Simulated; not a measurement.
# r2SCAN0/STO-3G run of SiF2 (SMILES F[Si]F)

Aim: the electronic atomisation energy of SiF2 at r2SCAN0/STO-3G, from 3 runs. 

The calculation is run with an electronic-structure code.

## (1) The molecule

The species is SiF2 (3 atoms), meant as a singlet with charge 0. As SMILES, `F[Si]F`. Geometry: relaxed at GFN2-xTB.

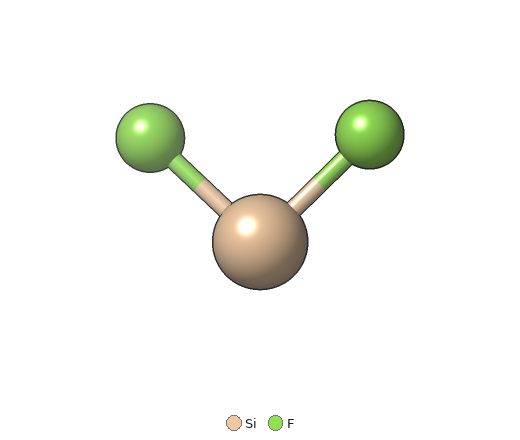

Viewed from a chosen angle; silicon light orange, fluorine green.

## (2) The energy at r2SCAN0/STO-3G

Contents of job.yaml:

```yaml
basis:
  gaussian:
    orbitals: STO-3G
crystal:
  periodic: [false, false, false]
  atoms:
    - {symbol: Si, position_ang: [0.004220, -0.007680, -0.744810]}
    - {symbol: F, position_ang: [1.165930, -0.017340, 0.380560]}
    - {symbol: F, position_ang: [-1.170150, 0.025020, 0.364240]}
hamiltonian:
  xc: {name: r2SCAN0}
accuracy: high
```

Run with:

```sh
$ dft run job.yaml --threads 1 --pin off --max-ram 2610MiB --events-out events.jsonl --progress --plain --runs-dir runs
```

What it wrote:

```text
Warning: RAYON_NUM_THREADS=1 ignored (pool sized by the plan → 1); use --threads N
Functional definition: r2SCAN0
  name "r2SCAN0"
  parameter a = 0.25
  parameter k0 = 0.174
  parameter k1 = 0.065
  parameter a1 = 4.9479
  exchange = (1 - a)*r2scan_x(k0 = k0, k1 = k1, a1 = a1) + a*exact_x
  correlation = r2scan_c
336 factors; integrals over basis functions are off by at most 3.3e-8 eV
mean field evaluation 1: about -13137.2505 eV, gradient 2.0e1 eV
mean field evaluation 2: about -13135.7456 eV, gradient 3.2e1 eV
mean field evaluation 4: about -13139.0929 eV, gradient 1.3e-1 eV
mean field evaluation 8: about -13139.0786 eV, gradient 6.7e-4 eV
mean field evaluation 16: about -13139.0786 eV, gradient 7.3e-8 eV
mean field -13139.07857469 eV, -482.8522316327 hartree, gradient 7.3e-8 eV, S^2 0.000000; 0 other end points of the search recorded, 0 dependent functions left out
reference -13139.07857489 eV, -482.8522316397 hartree; 16, 16 occupied and 3, 3 virtual orbitals, 336 factors
Total energy: -13139.07857489 eV, -482.8522316397 hartree
```

It took 2.2 s on 1 thread of Arm Neoverse V1, shared host; peak memory 0.12 GiB.

## (3) The F atom at the same level

Contents of input.yaml:

```yaml
crystal:
  periodic: [false, false, false]
  atoms:
    - {symbol: F, position_ang: [0.000000, 0.000000, 0.000000]}
basis:
  gaussian:
    orbitals: STO-3G
magnetization:
  spin_polarized: true
  initial_magnetization: 1
hamiltonian:
  xc: {name: r2SCAN0}
accuracy: high
```

Run the same way, it converges to -98.26148 Eh (log not shown).

## (4) The Si atom, same level

Contents of run.yaml:

```yaml
crystal:
  periodic: [false, false, false]
  atoms:
    - {symbol: Si, position_ang: [0.000000, 0.000000, 0.000000]}
basis:
  gaussian:
    orbitals: STO-3G
magnetization:
  spin_polarized: true
  initial_magnetization: 2
hamiltonian:
  xc: {name: r2SCAN0}
accuracy: high
```

Run the same way, it converges to -285.92557 Eh (log not shown).

## (5) Outcome

Level: r2SCAN0/STO-3G.

| quantity | value |
| --- | --- |
| molecule: total energy | -482.85223 Eh |
| F atom: total energy | -98.26148 Eh |
| F atom: ⟨S²⟩ | 0.750 |
| Si atom: total energy | -285.92557 Eh |
| Si atom: ⟨S²⟩ | 2.000 |
| electronic atomisation energy | 10.986 eV |

Taking the molecule apart into free atoms costs 10.99 eV (253 kcal/mol), before zero-point energy and without spin-orbit coupling. In a minimal basis such a difference can be off by several eV, whatever the method.
